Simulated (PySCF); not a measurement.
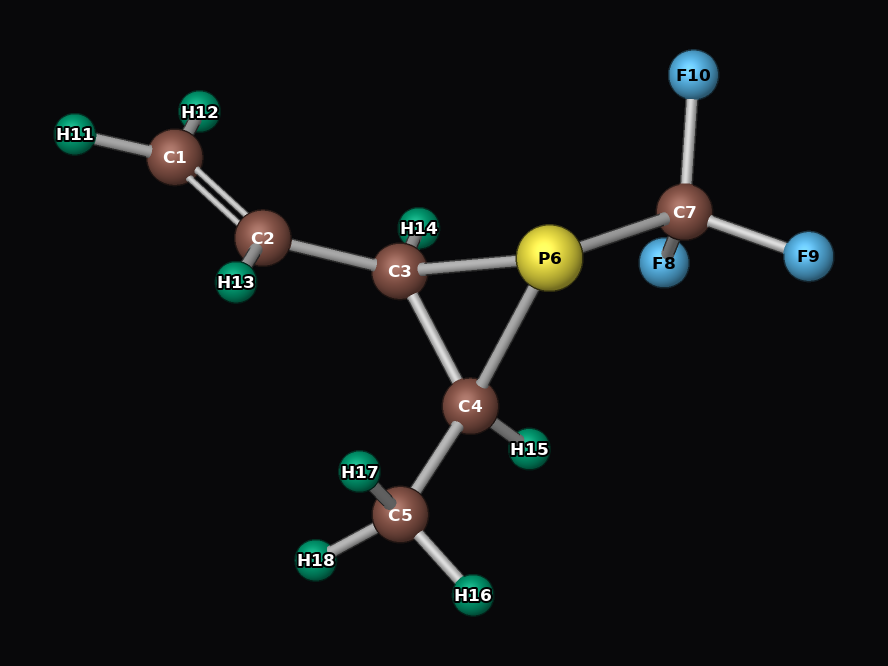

The questions are on IAO charges. The computed structure is the end point of a GFN2-xTB optimisation. No frequency run is at hand to confirm it as a minimum. Method: PBE0/pcSseg-1, gas phase (PySCF 2.14.0).

Give the IAO charges atom by atom.

```
atom  value (e)
  C1      −0.32
  C2      −0.13
  C3      −0.25
  C4      −0.25
  C5      −0.42
  P6       0.36
  C7       0.63
  F8      −0.28
  F9      −0.28
 F10      −0.28
 H11       0.16
 H12       0.15
 H13       0.14
 H14       0.16
 H15       0.16
 H16       0.16
 H17       0.14
 H18       0.15
```

The geometry is semi-empirical. Around P such bond lengths and angles can be off by a tenth of an ångström or more and by several degrees, and values that hang on the shape move with them.

Run time: the PBE0/pcSseg-1 NMR shielding run behind this (18 atoms in its input) took 30 s of wall time on one thread of Intel Xeon 6975P-C, with a peak memory of 0.97 GiB. The host was shared, so the time is rough.
